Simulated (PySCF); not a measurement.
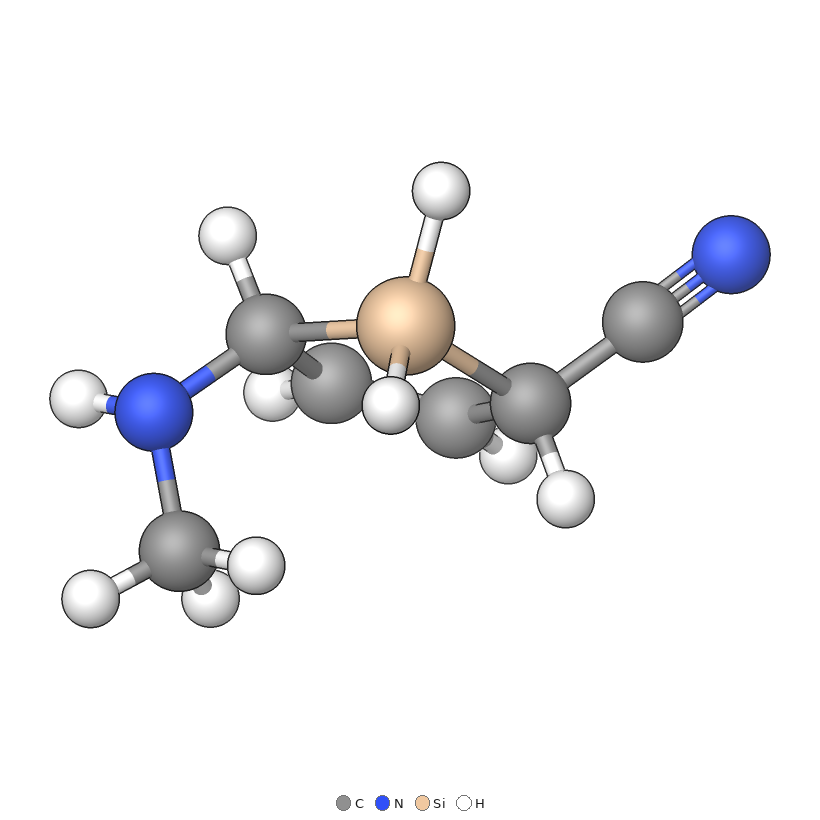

The computed structure is the end point of a GFN2-xTB optimisation. No frequency run is at hand to confirm it as a minimum. Level of theory: PBE0/pcSseg-1, gas phase (PySCF 2.14.0).

> Estimate the HOMO–LUMO gap.

6.41 eV.

> Give the HOMO energy (Kohn–Sham orbital) at this level.

−6.68 eV.

> What is the dipole moment?

4.82 D.

The geometry is semi-empirical. Around Si such bond lengths and angles can be off by a tenth of an ångström or more and by several degrees, and values that hang on the shape move with them.

Run time: the PBE0/pcSseg-1 NMR shielding run behind this (19 atoms in its input) took 54 s on one thread of Intel Xeon Platinum 8375C, with a peak memory of 0.94 GiB. The host was shared, so the time is rough.
